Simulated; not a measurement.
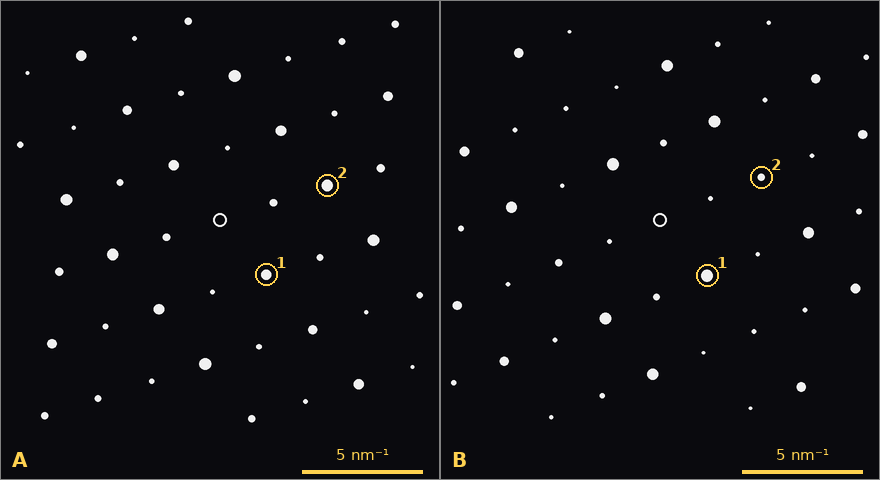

Kinematic electron diffraction patterns (120 kV, B = 0.5 Å², same scale) along [111] of the run's own cell, for the start and the end of one relaxation of Bi2B with DFT PBE, scalar-relativistic, plane waves, PAW. k mesh 6×6×10. The start is a generated model structure, and the relaxation ends in the nearest stationary point of its symmetry, not necessarily the ground state. Spot 1 is 0 -1 1 and spot 2 is 2 -2 0 in both.

Start structure:

```yaml
crystal:
  lattice:
    - [5.91069, 0.00000, 0.00000]
    - [0.00000, 6.09066, 0.00000]
    - [0.00000, 0.00000, 3.97835]
  atoms:
    - { symbol: B, position: [0.50000, 0.50000, 0.50000] }
    - { symbol: B, position: [0.00000, 0.00000, 0.00000] }
    - { symbol: Bi, position: [0.22500, 0.82500, 0.50000] }
    - { symbol: Bi, position: [0.72500, 0.67500, 0.00000] }
    - { symbol: Bi, position: [0.77500, 0.17500, 0.50000] }
    - { symbol: Bi, position: [0.27500, 0.32500, 0.00000] }
```

**Which pattern belongs to the start structure, and which to the relaxed one?**

A is the start: its cell gives d(1) = 3.331 Å, d(2) = 2.121 Å and an angle of 67.6°. B is the relaxed structure, with d(1) = 3.276 Å (-1.6 %), d(2) = 2.170 Å (+2.3 %) and 72.7°.

**Name reflections whose intensity changes strongly on relaxation.**

0 2 -2 goes from 35 to 1.6 % of the strongest spot; 3 -3 0 goes from 24 to 1.3 % of the strongest spot; 1 -1 0 goes from 15 to 1.4 % of the strongest spot.

**What did the relaxation do to the structure and the energy?**

The volume changed by +0.2 % to 23.91 Å³ an atom; with the mean shift removed, the atoms moved by up to 0.31 Å relative to the cell; the space group stayed Pnnm (No. 58); the free energy fell by 97 meV an atom. Relaxed cell: a = 5.577 Å, b = 6.914 Å, c = 3.721 Å, α = 90.00°, β = 90.00°, γ = 90.00°.

The PBE cell relaxation behind this (6 atoms in its input) took 5.1 min (wall time) on one thread of Arm Neoverse V2, with a peak memory of 0.65 GiB. Command: `dft run input.yaml --threads 1 --pin off --max-ram 2560MiB --backend cpu --events-out ev --progress --plain --runs-dir out`. The host was shared, and the program was a development build.
